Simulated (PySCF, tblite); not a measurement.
# C₂H₂O: bond homolysis

Wanted: bond homolysis for C₂H₂O (`C=C=O`).

Computed with tblite 0.8.0 and PySCF 2.14.0 and routines of our own; the level stands in each step. Atoms count from 0.

## (1) The starting structure

5 atoms, charge 0, multiplicity 1; geometry from: start built from the parent or by distance geometry.

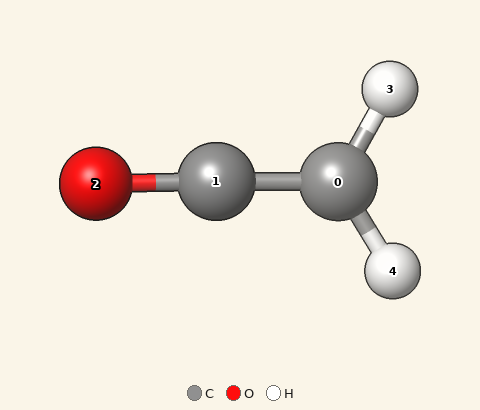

The starting geometry (carbon grey, oxygen red, hydrogen white).

## (2) Optimising the geometry with GFN2-xTB

Job settings and geometry (Å):

```
{"job": {"kind": "relax", "xc": "GFN2-xTB", "basis": "xTB"}, "charge": 0, "multiplicity": 1}
C     -0.541000     0.009700    -0.063100
C      0.746800    -0.016300     0.055900
O      2.010300    -0.066500     0.210000
H     -1.060800     0.995800    -0.143500
H     -1.138000    -0.917100    -0.093700
```

Started as:

```
$ OMP_NUM_THREADS=1 python redox_run.py task.json out
```

This one command runs all jobs of the session in turn.

Log:

```text
step      E/eV     max force
  0    -253.01038    7.852
  1    -252.57861   19.557
  2    -253.46545    3.468
  3    -253.53964    1.389
  4    -253.55915    0.566
  5    -253.56026    0.113
  6    -253.56050    0.056
  7    -253.56059    0.056
  8    -253.56074    0.042
  9    -253.56077    0.015
 10    -253.56077    0.011
 11    -253.56078    0.011
 12    -253.56078    0.007
```

Step by step: (the energy doesn't fall at every step)

| step | energy from step 0 (eV) | largest force (eV/Å) |
| --- | --- | --- |
| 0 | 0.0000 | 7.8523 |
| 1 | 0.4318 | 19.5574 |
| 2 | -0.4551 | 3.4677 |
| 3 | -0.5293 | 1.3890 |
| 4 | -0.5488 | 0.5662 |
| 5 | -0.5499 | 0.1131 |
| 6 | -0.5501 | 0.0555 |
| 7 | -0.5502 | 0.0557 |
| 8 | -0.5504 | 0.0418 |
| 9 | -0.5504 | 0.0150 |
| 10 | -0.5504 | 0.0110 |
| 11 | -0.5504 | 0.0107 |
| 12 | -0.5504 | 0.0067 |

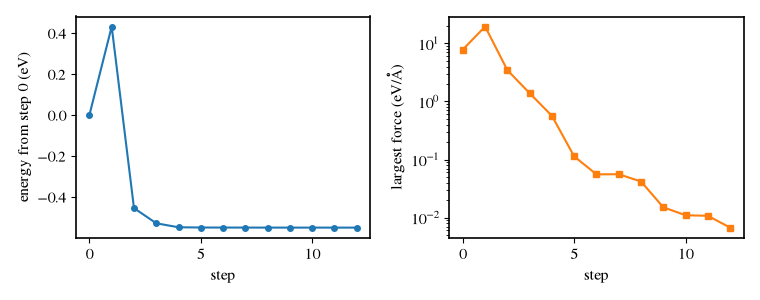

Energy and force, step by step.

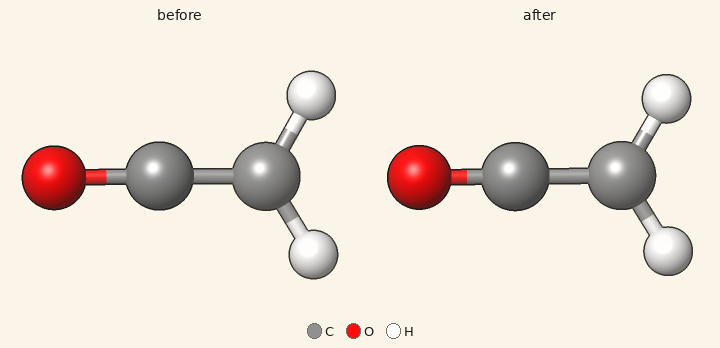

The geometry before (left) and after (right).

Close pairs (by a distance rule), those that changed most:

| bond | before (Å) | after (Å) | change (Å) |
| --- | --- | --- | --- |
| C1–O2 | 1.274 | 1.162 | -0.112 |
| C0–H3 | 1.118 | 1.072 | -0.046 |
| C0–H4 | 1.103 | 1.072 | -0.031 |
| C0–C1 | 1.294 | 1.289 | -0.005 |

The next job starts from the end point, and lists it.

## (3) Infrared spectrum with GFN2-xTB

Job settings and geometry (Å):

```
{"job": {"kind": "ir", "xc": "GFN2-xTB", "basis": "xTB"}, "charge": 0, "multiplicity": 1}
C     -0.519567     0.017795    -0.061478
C      0.761567    -0.024710     0.071897
O      1.916701    -0.061514     0.191297
H     -1.036252     0.953539    -0.142164
H     -1.105205    -0.879405    -0.093921
```

Log:

```text
mode    cm-1     km/mol
  1     384.2      0.88
  2     437.7     63.19
  3     676.3     65.04
  4     888.6     29.29
  5    1198.5     28.21
  6    1376.1      6.17
  7    2308.1    951.72
  8    3140.1      9.37
  9    3161.6      0.93
ZPE 81.174  H(298)-E 93.200  G(298)-E 20.785 kJ/mol  S 242.88 J/(mol K)
```

The strongest bands and the atoms that carry them (share of the mass-weighted mode):

| cm⁻¹ | km/mol | atoms |
| --- | --- | --- |
| 438 | 63.2 | C1 66 %, C0 19 %, O2 13 % |
| 676 | 65.0 | H4 40 %, H3 40 %, C0 12 % |
| 889 | 29.3 | C1 26 %, H4 25 %, H3 25 %, C0 22 % |
| 1198 | 28.2 | H3 30 %, H4 30 %, O2 24 %, C0 14 % |
| 1376 | 6.2 | C0 43 %, H3 19 %, H4 19 %, O2 18 % |
| 2308 | 951.7 | C1 70 %, O2 19 % |
| 3140 | 9.4 | H3 48 %, H4 47 % |
| 3162 | 0.9 | H4 46 %, H3 44 % |

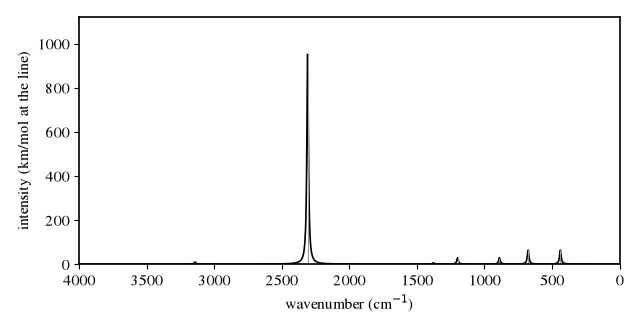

The infrared spectrum from these modes, unscaled. Lines are broadened to a width of 14 cm⁻¹ (Lorentzian).

## (4) Geometry optimisation at PBE0-D3(BJ)/def2-SVP

Job settings and geometry (Å):

```
{"job": {"xc": "PBE0", "basis": "def2-SVP", "d3": "d3bj", "grid": 1, "kind": "geom"}, "charge": 0, "multiplicity": 1}
C     -0.519567     0.017795    -0.061478
C      0.761567    -0.024710     0.071897
O      1.916701    -0.061514     0.191297
H     -1.036252     0.953539    -0.142164
H     -1.105205    -0.879405    -0.093921
```

Log:

```text
step   0  E = -152.31256934  max force = 0.033330
step   1  E = -152.31400945  max force = 0.002447
step   2  E = -152.31401333  max force = 0.000045
optimisation converged
```

Run time: 1.7 s. Hardware: 1 thread of Arm Neoverse V2, shared host.

The steps of the relaxation:

| step | energy from step 0 (eV) | largest force component (eV/Å) |
| --- | --- | --- |
| 0 | 0.0000 | 1.7139 |
| 1 | -0.0392 | 0.1258 |
| 2 | -0.0393 | 0.0023 |

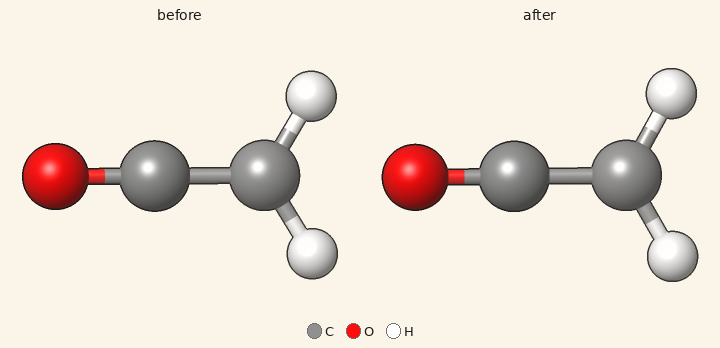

Before and after, at one scale.

Close pairs (by a distance rule), those that changed most:

| bond | before (Å) | after (Å) | change (Å) |
| --- | --- | --- | --- |
| C0–C1 | 1.289 | 1.315 | +0.026 |
| C0–H4 | 1.072 | 1.090 | +0.018 |
| C0–H3 | 1.072 | 1.090 | +0.018 |
| C1–O2 | 1.162 | 1.161 | -0.001 |

The final coordinates are the input of the step that follows.

| at the end point | value |
| --- | --- |
| point group (found at 0.08 Å tolerance) | C2v |
| rotational constants (GHz, main isotopes) | 278.5, 10.276, 9.910 |
| dipole moment (D) | 1.37 |

## (5) Harmonic vibrations (C₂H₂O): PBE0-D3(BJ)/def2-SVP

Job settings and geometry (Å):

```
{"job": {"xc": "PBE0", "basis": "def2-SVP", "d3": "d3bj", "grid": 2, "kind": "hessian"}, "charge": 0, "multiplicity": 1}
C     -0.537157     0.020250    -0.063638
C      0.769858    -0.026821     0.071533
O      1.923644    -0.068762     0.190493
H     -1.034314     0.987032    -0.143088
H     -1.106833    -0.908597    -0.093393
```

Log:

```text
coarse grid: 4504 points
cycle   1  E = -152.2065148521  dE =  4.275e-01  |g| = 6.247e-01  |ddm| = 2.477e+00
cycle   2  E = -151.9808274781  dE =  2.257e-01  |g| = 1.266e+00  |ddm| = 1.239e+00
cycle   3  E = -152.2770514511  dE = -2.962e-01  |g| = 1.782e-01  |ddm| = 8.953e-01
cycle   4  E = -152.2847145964  dE = -7.663e-03  |g| = 4.621e-02  |ddm| = 1.794e-01
cycle   5  E = -152.2852389395  dE = -5.243e-04  |g| = 1.116e-02  |ddm| = 5.439e-02
cycle   6  E = -152.2852731209  dE = -3.418e-05  |g| = 1.561e-03  |ddm| = 1.228e-02
cycle   7  E = -152.2852736921  dE = -5.711e-07  |g| = 2.093e-04  |ddm| = 1.647e-03
final grid: 44368 points
cycle   8  E = -152.3140076515  dE =  5.842e-06  |g| = 1.011e-02  |ddm| = 1.686e-02
cycle   9  E = -152.3139319394  dE =  7.571e-05  |g| = 2.192e-02  |ddm| = 2.071e-02
cycle  10  E = -152.3140277888  dE = -9.585e-05  |g| = 7.284e-04  |ddm| = 1.512e-02
cycle  11  E = -152.3140279400  dE = -1.512e-07  |g| = 1.414e-04  |ddm| = 9.286e-04
cycle  12  E = -152.3140279435  dE = -3.505e-09  |g| = 5.893e-05  |ddm| = 1.434e-04
cycle  13  E = -152.3140279444  dE = -9.456e-10  |g| = 1.069e-05  |ddm| = 6.211e-05
cycle  14  E = -152.3140279445  dE = -3.047e-11  |g| = 7.767e-07  |ddm| = 1.136e-05
converged SCF energy = -152.3140279445

mode    cm-1
  1     432.7
  2     566.6
  3     586.8
  4     960.9
  5    1174.7
  6    1396.2
  7    2294.8
  8    3207.6
  9    3319.2
ZPE 83.377  H(298)-E 95.117  G(298)-E 23.066 kJ/mol  S 241.66 J/(mol K)
```

Wall time 9.9 s (1 thread of Arm Neoverse V2, shared host); peak memory 0.66 GiB.

Zero-point energy 83.38 kJ/mol (xTB gave 81.17).

## (6) Single point (C2H2O): M06-2X/def2-TZVP

Geometry: PBE0-D3(BJ)/def2-SVP.

Job settings and geometry (Å):

```
{"job": {"kind": "sp", "xc": "M06-2X", "basis": "def2-TZVP", "grid": 3}, "charge": 0, "multiplicity": 1}
C     -0.537157     0.020250    -0.063638
C      0.769858    -0.026821     0.071533
O      1.923644    -0.068762     0.190493
H     -1.034314     0.987032    -0.143088
H     -1.106833    -0.908597    -0.093393
```

Log:

```text
coarse grid: 20488 points
cycle   1  E = -152.5219722041  dE =  5.113e-01  |g| = 6.119e-01  |ddm| = 1.870e+00
cycle   2  E = -152.4261294320  dE =  9.584e-02  |g| = 9.971e-01  |ddm| = 7.773e-01
cycle   3  E = -152.5963434304  dE = -1.702e-01  |g| = 9.704e-02  |ddm| = 5.046e-01
cycle   4  E = -152.5981981485  dE = -1.855e-03  |g| = 4.006e-02  |ddm| = 7.052e-02
cycle   5  E = -152.5985962655  dE = -3.981e-04  |g| = 7.914e-03  |ddm| = 3.637e-02
cycle   6  E = -152.5986155736  dE = -1.931e-05  |g| = 2.372e-03  |ddm| = 6.789e-03
cycle   7  E = -152.5986178104  dE = -2.237e-06  |g| = 7.559e-04  |ddm| = 2.908e-03
final grid: 61936 points
cycle   8  E = -152.5990670786  dE = -3.097e-06  |g| = 1.438e-03  |ddm| = 1.270e-02
cycle   9  E = -152.5990668546  dE =  2.240e-07  |g| = 2.030e-03  |ddm| = 2.051e-03
cycle  10  E = -152.5990675507  dE = -6.961e-07  |g| = 2.131e-04  |ddm| = 8.897e-04
cycle  11  E = -152.5990675571  dE = -6.378e-09  |g| = 1.596e-04  |ddm| = 2.383e-04
cycle  12  E = -152.5990675631  dE = -6.042e-09  |g| = 2.196e-05  |ddm| = 1.374e-04
converged SCF energy = -152.5990675631
```

It took 3.2 s on 1 thread of Arm Neoverse V2, shared host; peak memory 0.44 GiB.

## (7) Optimising the geometry with GFN2-xTB

This step treats C₂HO radical, labelled `[CH]=C=O` (the label fixes atoms and charge, not where charge and spin sit).

Job settings and geometry (Å):

```
{"job": {"kind": "relax", "xc": "GFN2-xTB", "basis": "xTB"}, "charge": 0, "multiplicity": 2}
C     -0.520900     0.014100    -0.068900
C      0.759100    -0.018200     0.048500
O      1.941100    -0.076400     0.193700
H     -1.109300    -0.894000    -0.114000
```

Log:

```text
step      E/eV     max force
  0    -237.14165    2.170
  1    -237.14844    4.274
  2    -237.23486    0.888
  3    -237.27692    1.147
  4    -237.36133    3.041
  5    -237.40211    1.935
  6    -237.44825    0.706
  7    -237.45755    0.641
  8    -237.47316    0.695
  9    -237.49061    0.413
 10    -237.51328    0.939
 11    -237.51936    0.254
 12    -237.51958    0.334
 13    -237.52157    0.215
 14    -237.52225    0.178
 15    -237.52369    0.094
 16    -237.52389    0.051
 17    -237.52391    0.007
```

The steps of the relaxation:

| step | energy from step 0 (eV) | largest force (eV/Å) |
| --- | --- | --- |
| 0 | 0.0000 | 2.1703 |
| 1 | -0.0068 | 4.2735 |
| 2 | -0.0932 | 0.8878 |
| 3 | -0.1353 | 1.1465 |
| 4 | -0.2197 | 3.0412 |
| 5 | -0.2605 | 1.9354 |
| 6 | -0.3066 | 0.7058 |
| 7 | -0.3159 | 0.6406 |
| 8 | -0.3315 | 0.6949 |
| 9 | -0.3490 | 0.4125 |
| 10 | -0.3716 | 0.9394 |
| 11 | -0.3777 | 0.2544 |
| 12 | -0.3779 | 0.3342 |
| 13 | -0.3799 | 0.2155 |
| 14 | -0.3806 | 0.1777 |
| 15 | -0.3820 | 0.0943 |
| 16 | -0.3822 | 0.0511 |
| 17 | -0.3823 | 0.0075 |

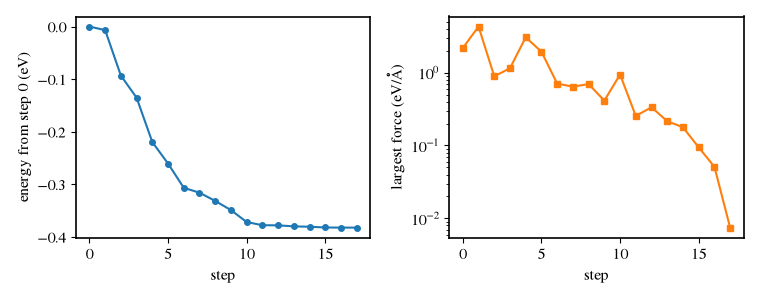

Energy and largest force along the relaxation.

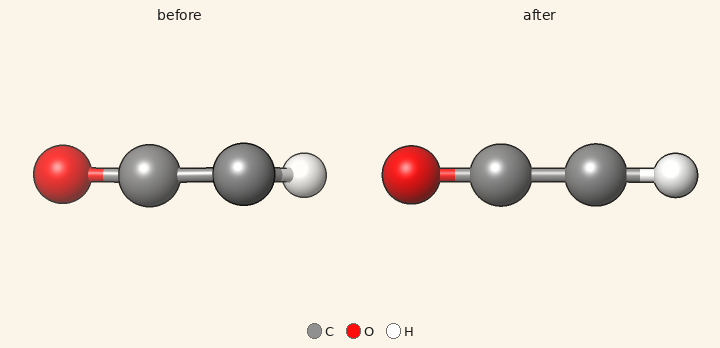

Before and after, at one scale.

Distances of close pairs at the start and the end, largest changes first:

| bond | before (Å) | after (Å) | change (Å) |
| --- | --- | --- | --- |
| C0–C1 | 1.286 | 1.249 | -0.037 |
| C0–H3 | 1.083 | 1.047 | -0.036 |
| C1–O2 | 1.192 | 1.178 | -0.014 |

The final coordinates are the input of the step that follows.

## (8) Infrared spectrum with GFN2-xTB

Job settings and geometry (Å):

```
{"job": {"kind": "ir", "xc": "GFN2-xTB", "basis": "xTB"}, "charge": 0, "multiplicity": 2}
C     -0.370905    -0.387431    -0.046400
C      0.842109    -0.114045     0.071836
O      1.985554     0.144580     0.185969
H     -1.386779    -0.617489    -0.152118
```

Log:

```text
mode    cm-1     km/mol
  1     279.4     56.39
  2     279.6     56.39
  3     491.4      0.06
  4     491.4      0.06
  5    1341.2     54.24
  6    2226.3    313.19
  7    3403.9     53.36
ZPE 50.921  H(298)-E 63.177  G(298)-E -8.578 kJ/mol  S 240.67 J/(mol K)
```

The strongest bands and the atoms that carry them (share of the mass-weighted mode):

| cm⁻¹ | km/mol | atoms |
| --- | --- | --- |
| 279 | 56.4 | H3 43 %, C0 27 %, C1 27 % |
| 280 | 56.4 | H3 43 %, C0 27 %, C1 27 % |
| 491 | 0.1 | C1 44 %, H3 43 %, O2 13 % |
| 491 | 0.1 | C1 44 %, H3 43 %, O2 13 % |
| 1341 | 54.2 | O2 48 %, C0 46 % |
| 2226 | 313.2 | C1 70 %, C0 14 %, O2 13 % |
| 3404 | 53.4 | H3 89 %, C0 11 % |

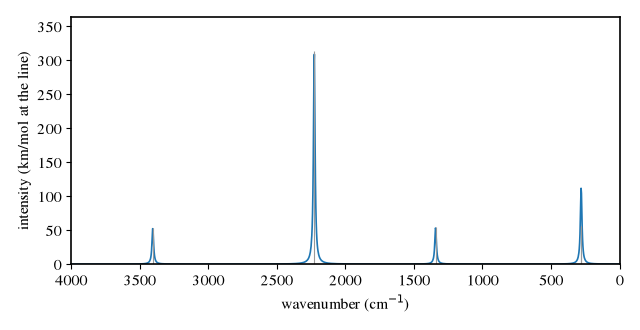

The infrared spectrum from these modes, unscaled. Lines are broadened to a width of 14 cm⁻¹ (Lorentzian).

## (9) Relaxing the molecule at PBE0-D3(BJ)/def2-SVP

This step treats C₂HO radical, labelled `[CH]=C=O` (the label fixes atoms and charge, not where charge and spin sit).

Job settings and geometry (Å):

```
{"job": {"xc": "PBE0", "basis": "def2-SVP", "d3": "d3bj", "grid": 1, "kind": "geom"}, "charge": 0, "multiplicity": 2}
C     -0.370905    -0.387431    -0.046400
C      0.842109    -0.114045     0.071836
O      1.985554     0.144580     0.185969
H     -1.386779    -0.617489    -0.152118
```

Log:

```text
step   0  E = -151.63671100  max force = 0.022278
step   1  E = -151.63782128  max force = 0.003354
step   2  E = -151.63782771  max force = 0.000063
optimisation converged
```

Run time: 1.9 s. Hardware: 1 thread of Arm Neoverse V2, shared host.

Relaxation path:

| step | energy from step 0 (eV) | largest force component (eV/Å) |
| --- | --- | --- |
| 0 | 0.0000 | 1.1456 |
| 1 | -0.0302 | 0.1725 |
| 2 | -0.0304 | 0.0032 |

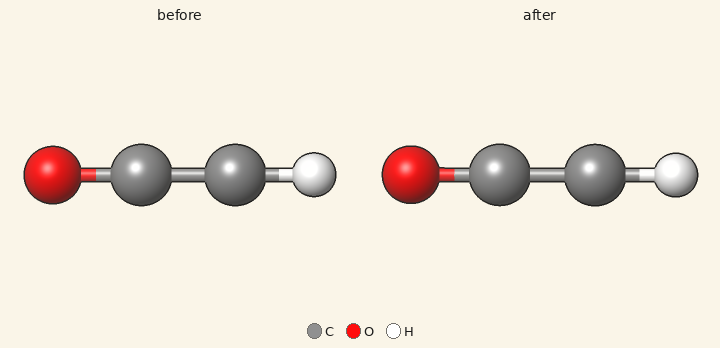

The geometry before (left) and after (right).

Close pairs (by a distance rule), those that changed most:

| bond | before (Å) | after (Å) | change (Å) |
| --- | --- | --- | --- |
| C0–H3 | 1.047 | 1.073 | +0.026 |
| C0–C1 | 1.249 | 1.268 | +0.019 |
| C1–O2 | 1.178 | 1.180 | +0.003 |

The end geometry stands in the next job.

| at the end point | value |
| --- | --- |
| point group (found at 0.08 Å tolerance) | Cinfv |
| rotational constants (GHz, main isotopes) | 10.735, 10.735 |
| dipole moment (D) | 1.98 |
| ⟨S²⟩ | 0.762 |

## (10) Harmonic vibrations (C2HO radical): PBE0-D3(BJ)/def2-SVP

Job settings and geometry (Å):

```
{"job": {"xc": "PBE0", "basis": "def2-SVP", "d3": "d3bj", "grid": 2, "kind": "hessian"}, "charge": 0, "multiplicity": 2}
C     -0.374920    -0.385736    -0.048604
C      0.857674    -0.112178     0.073530
O      2.004528     0.142889     0.187596
H     -1.416828    -0.620000    -0.153274
```

Log:

```text
coarse grid: 3880 points
cycle   1  E = -151.5333374432  dE =  4.595e-01  |g| = 4.192e-01  |ddm| = 1.727e+00
cycle   2  E = -151.1515667026  dE =  3.818e-01  |g| = 1.050e+00  |ddm| = 1.135e+00
cycle   3  E = -151.6045454435  dE = -4.530e-01  |g| = 8.262e-02  |ddm| = 8.618e-01
cycle   4  E = -151.6068421027  dE = -2.297e-03  |g| = 5.674e-02  |ddm| = 1.129e-01
cycle   5  E = -151.6086261352  dE = -1.784e-03  |g| = 1.294e-02  |ddm| = 5.715e-02
cycle   6  E = -151.6087616711  dE = -1.355e-04  |g| = 4.892e-03  |ddm| = 1.604e-02
cycle   7  E = -151.6088029748  dE = -4.130e-05  |g| = 1.607e-03  |ddm| = 1.186e-02
cycle   8  E = -151.6088081245  dE = -5.150e-06  |g| = 3.905e-04  |ddm| = 4.694e-03
final grid: 39000 points
cycle   9  E = -151.6378262139  dE =  7.824e-07  |g| = 5.756e-03  |ddm| = 1.293e-02
cycle  10  E = -151.6377735681  dE =  5.265e-05  |g| = 1.280e-02  |ddm| = 1.251e-02
cycle  11  E = -151.6378394271  dE = -6.586e-05  |g| = 7.118e-04  |ddm| = 9.304e-03
cycle  12  E = -151.6378397193  dE = -2.922e-07  |g| = 1.536e-04  |ddm| = 7.350e-04
cycle  13  E = -151.6378397564  dE = -3.712e-08  |g| = 9.630e-05  |ddm| = 2.928e-04
cycle  14  E = -151.6378397703  dE = -1.387e-08  |g| = 4.251e-05  |ddm| = 2.155e-04
cycle  15  E = -151.6378397725  dE = -2.152e-09  |g| = 5.672e-06  |ddm| = 1.051e-04
cycle  16  E = -151.6378397725  dE = -4.309e-11  |g| = 1.395e-06  |ddm| = 1.223e-05
converged SCF energy = -151.6378397725

mode    cm-1
  1    -204.0
  2     463.2
  3     542.3
  4     573.4
  5    1337.6
  6    2166.7
  7    3487.6
ZPE 52.485  H(298)-E 64.278  G(298)-E -6.868 kJ/mol  S 238.63 J/(mol K)
```

Wall time 13 s (1 thread of Arm Neoverse V2, shared host); peak memory 0.64 GiB.

Zero-point energy 52.48 kJ/mol (xTB gave 50.92). The log holds an imaginary mode, so this geometry is no minimum and the value is not that of one.

## (11) Geometry optimisation at PBE0-D3(BJ)/def2-SVP

This step treats C2HO radical, labelled `[CH]=C=O` (the label fixes atoms and charge, not where charge and spin sit).

Job settings and geometry (Å):

```
{"job": {"xc": "PBE0", "basis": "def2-SVP", "d3": "d3bj", "grid": 1, "kind": "geom"}, "charge": 0, "multiplicity": 2}
C     -0.373542    -0.380928    -0.073132
C      0.856875    -0.114931     0.087587
O      2.004614     0.143164     0.186191
H     -1.425086    -0.648827    -0.006302
```

Log:

```text
step   0  E = -151.63778374  max force = 0.011895
step   1  E = -151.61837778  max force = 0.127839
step   2  E = -151.63698116  max force = 0.032925
step   3  E = -151.63775942  max force = 0.007988
step   4  E = -151.63783369  max force = 0.000667
step   5  E = -151.63783469  max force = 0.000263
optimisation converged
```

It took 4.2 s on 1 thread of Arm Neoverse V2, shared host; peak memory 0.35 GiB.

Along the way: (the energy doesn't fall at every step)

| step | energy from step 0 (eV) | largest force component (eV/Å) |
| --- | --- | --- |
| 0 | 0.0000 | 0.6117 |
| 1 | 0.5281 | 6.5737 |
| 2 | 0.0218 | 1.6931 |
| 3 | 0.0007 | 0.4108 |
| 4 | -0.0014 | 0.0343 |
| 5 | -0.0014 | 0.0135 |

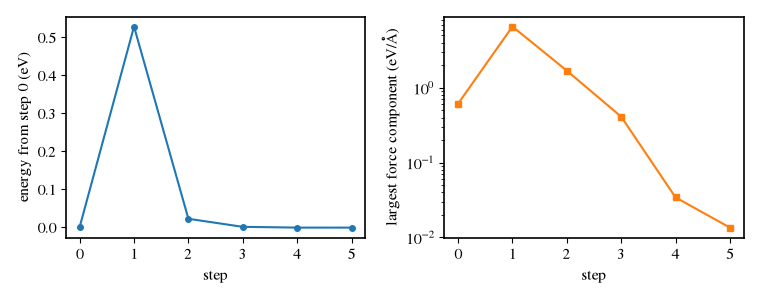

Energy and force, step by step.

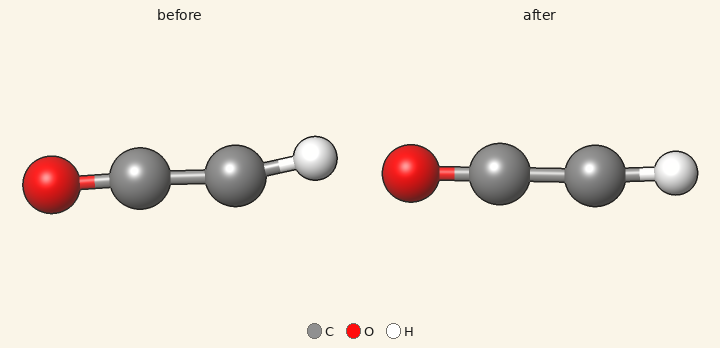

The geometry before (left) and after (right).

Distances of close pairs at the start and the end, largest changes first:

| bond | before (Å) | after (Å) | change (Å) |
| --- | --- | --- | --- |
| C0–H3 | 1.087 | 1.073 | -0.014 |
| C0–C1 | 1.269 | 1.269 | -0.000 |
| C1–O2 | 1.181 | 1.180 | -0.000 |

The final coordinates are the input of the step that follows.

| at the end point | value |
| --- | --- |
| point group (found at 0.08 Å tolerance) | Cinfv |
| rotational constants (GHz, main isotopes) | 10.737, 10.736 |
| dipole moment (D) | 1.98 |
| ⟨S²⟩ | 0.762 |

[end of part 1 of 2]
